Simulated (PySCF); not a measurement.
C$_{3}$H$_{4}$O$_{2}$ (SMILES O=C1CCO1)

Input

```
{"job": {"kind": "nmr", "xc": "PBE0", "basis": "pcSseg-1"}, "charge": 0, "multiplicity": 1}
O      2.273380    -0.556955    -0.178797
C      1.097983    -0.406891    -0.124780
C      0.146603     0.734051     0.193516
C     -0.921961    -0.329846    -0.081669
O      0.103832    -1.302115    -0.354807
H      0.205757     1.103482     1.213447
H      0.187211     1.566167    -0.503696
H     -1.548879    -0.168047    -0.959093
H     -1.530364    -0.633851     0.770699
```

Launched as:

```sh
OMP_NUM_THREADS=1 python probes_run.py task.json out
```

Geometry: GFN2-xTB.

These are results of PBE0/pcSseg-1, SCF density, gas phase, non-relativistic in PySCF, not measurements.

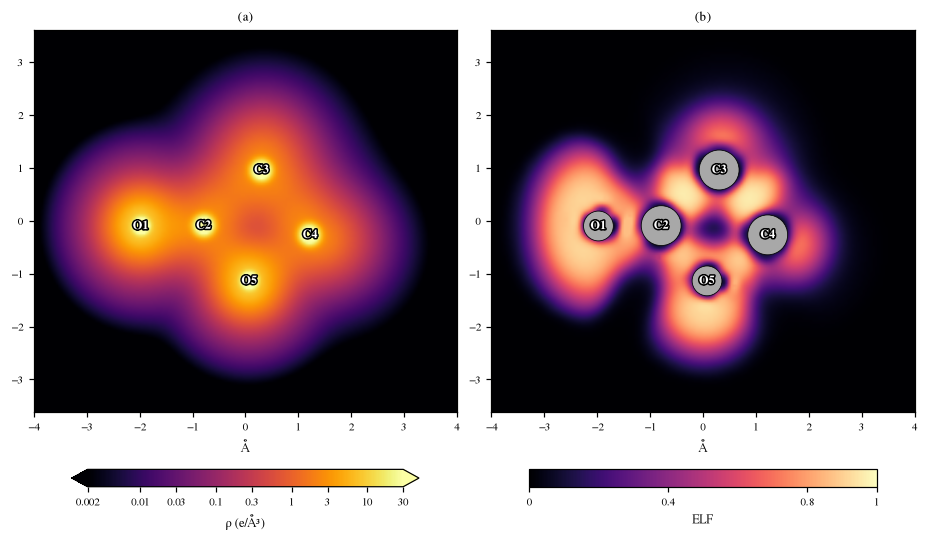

Figure 1. (a) electron density; (b) ELF on the plane of atoms C2, C3 and C4. Grey discs cover the atomic cores in the ELF map.

Question: What do the fields say about this system?

Answer: The plane passes through O and C nuclei. C–O (1.19 Å): ρ at the midpoint is about 3.5 e/Å³; the ELF peaks at about 0.85 between the atoms; a short, multiple covalent bond. C–C (1.52 Å): ρ is about 1.7 e/Å³ halfway; the ELF peaks at about 0.95 between the atoms; localised, covalent bonding. C–O (1.36 Å): ρ at the midpoint is about 2.4 e/Å³, with its minimum of 2.1 e/Å³ about 0.5 Å from C; the ELF peaks at about 0.90 between the atoms: a shared but strongly polarised pair. The ELF also peaks beside O5 and O1, away from the bonds: lone-pair regions.

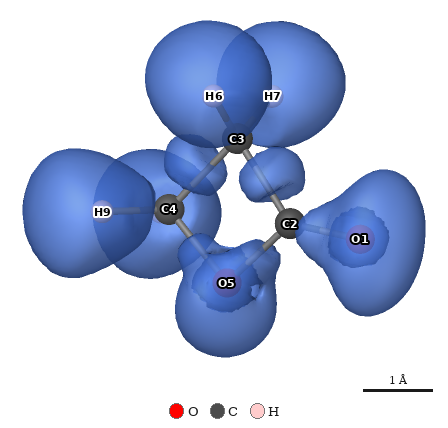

Figure 2. Isosurface of the electron localisation function at 0.75 (blue), seen at a tilt. Only the valence region is drawn (cores and ρ < 0.01 e/Å³ removed).

Question: Where are the electrons localised?

Answer: At this value the surface marks out two regions between bonded C–C atoms (shared pairs), four regions around hydrogen nuclei and two regions on O in which the atom's valence shell and bonds are merged.

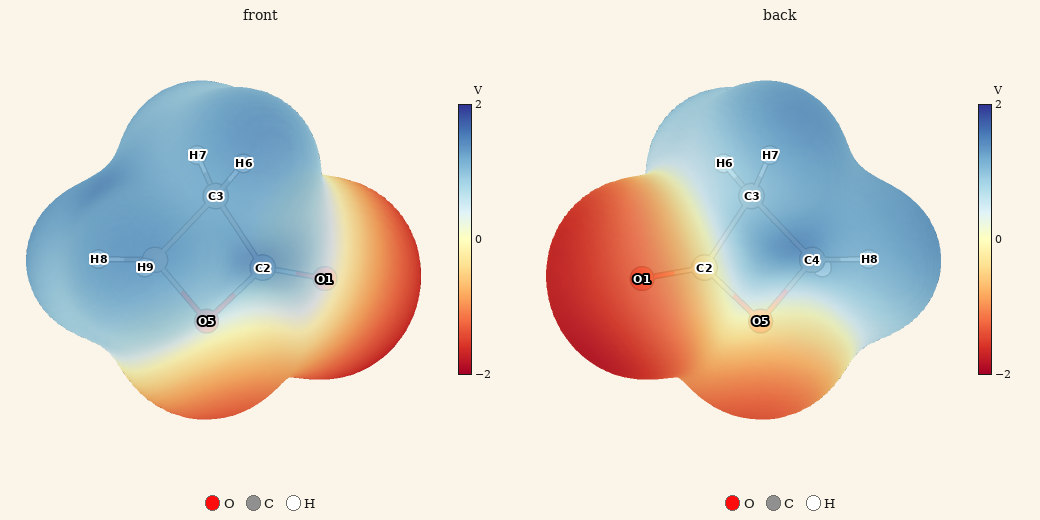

Figure 3. The molecular electrostatic potential painted on the density surface at 0.002 e/bohr³, seen from the front and from behind; the colour scale runs from red (negative) to blue (positive).

Question: Where is the surface potential most negative and most positive?

Answer: The most negative region (about −1.8 V) lies over O1, the most positive (about +1.4 V) over the C and H atoms. O1 is a likely acceptor of a hydrogen bond.

Timing: the PBE0/pcSseg-1 NMR shielding run behind this (9 atoms in its input) took 14 s of wall time on one thread of Arm Neoverse N1, with a peak memory of 0.49 GiB. The host was shared with other jobs, which can slow a run.
